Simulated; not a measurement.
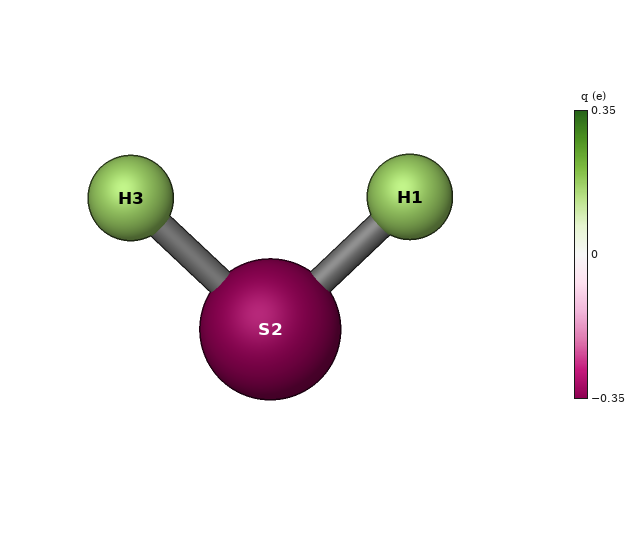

Atoms are coloured by their Mulliken charges. The geometry was computed by an optimisation with PBE0-D4/def2-TZVP. Properties computed with RKS PBE0-D4/def2-TZVP.

Give the Mulliken charges atom by atom.

```
atom  value (e)
  H1       0.17
  S2      −0.35
  H3       0.17
```

Mulliken values depend strongly on the basis set and can even reverse the polarity of a bond.

Run time: the PBE0-D4/def2-TZVP vibrational analysis behind this (3 atoms in its input) took 1.1 s of wall time on 4 threads of Arm Neoverse V2. The host was shared, so the time is rough. The program was a development build.
